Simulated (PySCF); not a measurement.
**CH4 (methane): PBE0/STO-3G**

What is the vertical singlet–triplet gap of CH4 (methane) at PBE0/STO-3G? Input form: a Python script.

The results are computed with PySCF 2.14.0.

11 further runs of the same task are left out: 2 that didn't finish, 9 set aside as unsound or not needed.

### Step 1. Starting point

CH4: 5 atoms, total charge 0, spin state singlet. SMILES: `C`. The coordinates come from a PBE0-D4/def2-TZVP relaxation.

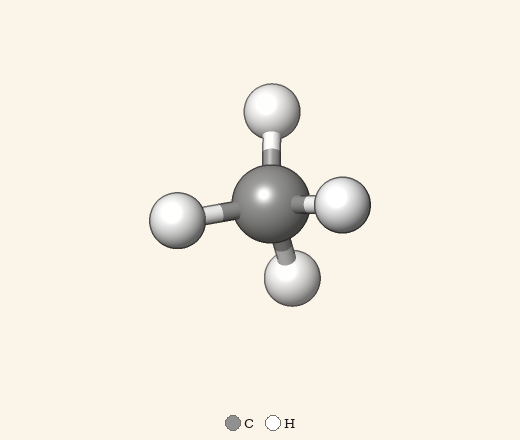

The structure, seen from a chosen angle (carbon grey, hydrogen white).

### Step 2. A single-point energy at PBE0/STO-3G

run.py

```python
from pyscf import gto, dft

molecule = gto.M(
    atom='''
C      0.000000     0.000000     0.000000
H      0.300466    -0.459581     1.984590
H     -1.902387     0.746820    -0.251145
H      0.226200    -1.699809    -1.140072
H      1.375910     1.412381    -0.593185
''',
    verbose=3,
    max_memory=1860,
    unit='bohr',
    spin=0,
    basis='sto-3g',
)

myscf = dft.RKS(molecule, xc='pbe0')
myscf.grids.level = 5
myscf.conv_tol = 1e-10
myscf.kernel()
if not myscf.converged:
    myscf = myscf.newton().run(myscf.mo_coeff, myscf.mo_occ)

energy = myscf.e_tot
print(f'total energy: {energy:.8f} hartree')
```

Run with:

```sh
OMP_NUM_THREADS=1 python run.py
```

Output:

```text
converged SCF energy = -39.9843079057917
total energy: -39.98430791 hartree
```

It took 0.8 s on 1 thread of AMD EPYC 9R45 (Zen 5), shared host; peak memory 0.15 GiB.

### Step 3. The triplet

start.xyz

```xyz
5
CH4
C      0.000000     0.000000     0.000000
H      0.159000    -0.243200     1.050200
H     -1.006700     0.395200    -0.132900
H      0.119700    -0.899500    -0.603300
H      0.728100     0.747400    -0.313900
```

calc.py

```python
from pyscf import gto, dft

mol = gto.M(
    atom='start.xyz',
    max_memory=1860,
    spin=2,
    verbose=3,
    charge=0,
    basis='sto-3g',
)

mf = dft.UKS(mol)
mf.xc = 'pbe0'
mf.grids.level = 5
mf.conv_tol = 1e-10
mf.kernel()
if not mf.converged:
    mf = mf.newton().run(mf.mo_coeff, mf.mo_occ)

etot = mf.e_tot
print(f'total energy: {etot:.8f} hartree')
```

Run with:

```sh
OMP_NUM_THREADS=1 python calc.py
```

Output:

```text
WARN: HOMO 0.407344172617715 >= LUMO -0.398671928126466

WARN: HOMO 0.340467771866239 >= LUMO -0.19745858975056

WARN: HOMO 0.319621153362375 >= LUMO -0.208530608987119

WARN: HOMO 0.316748841322997 >= LUMO -0.20460793217751

WARN: HOMO 0.315279637942687 >= LUMO -0.201521223028201

WARN: HOMO 0.316088356106386 >= LUMO -0.202358659109055

WARN: HOMO 0.310580659118902 >= LUMO -0.201163508137913

WARN: HOMO 0.319007082095966 >= LUMO -0.207295583271719

WARN: HOMO 0.321677039133745 >= LUMO -0.209017398849119

WARN: HOMO 0.306160979806575 >= LUMO -0.197804422385351

WARN: HOMO 0.319257051973344 >= LUMO -0.208759555183756

WARN: HOMO 0.324198064532627 >= LUMO -0.211913632258217

WARN: HOMO 0.322566040348115 >= LUMO -0.210931597538641

WARN: HOMO 0.323612511477239 >= LUMO -0.211422843856475

WARN: HOMO 0.323645249302969 >= LUMO -0.211564150614215

WARN: HOMO 0.323647553622373 >= LUMO -0.211536338150107

WARN: HOMO 0.323605142858906 >= LUMO -0.211505561303945

WARN: HOMO 0.323613995152574 >= LUMO -0.211511037249155

WARN: HOMO 0.323624320149691 >= LUMO -0.211514523772262

WARN: HOMO 0.323620204033608 >= LUMO -0.211518353808243

WARN: HOMO 0.323617804176085 >= LUMO -0.211512603242658

WARN: HOMO 0.323620551333147 >= LUMO -0.211514536750373

WARN: HOMO 0.323619052620523 >= LUMO -0.211516920259719

WARN: HOMO 0.323619712364142 >= LUMO -0.211517456595325

WARN: HOMO 0.323619936569752 >= LUMO -0.211517364494112

converged SCF energy = -39.2911672293931  <S^2> = 2.0046125  2S+1 = 3.0030734
total energy: -39.29116723 hartree
```

Wall time 2.7 s (1 thread of AMD EPYC 9R45 (Zen 5), shared host); peak memory 0.17 GiB.

### Step 4. Results

Level: PBE0/STO-3G.

| quantity | value |
| --- | --- |
| singlet: total energy | -39.98431 Eh |
| singlet: dipole moment | 0.00 D |
| singlet: HOMO energy | -10.11 eV |
| singlet: LUMO energy | 13.12 eV |
| singlet: HOMO–LUMO gap | 23.22 eV |
| triplet: total energy | -39.29117 Eh |
| triplet: dipole moment | 0.00 D |
| triplet: ⟨S²⟩ | 2.005 |
| vertical energy of the triplet above the singlet | 18.861 eV |

At this shape the triplet lies 18.86 eV (1820 kJ/mol) above the singlet. In a minimal basis such a difference can be off by several eV, whatever the method. Mulliken charges (triplet) run from -0.24 on C1 to +0.06 on H3; they depend strongly on the basis.
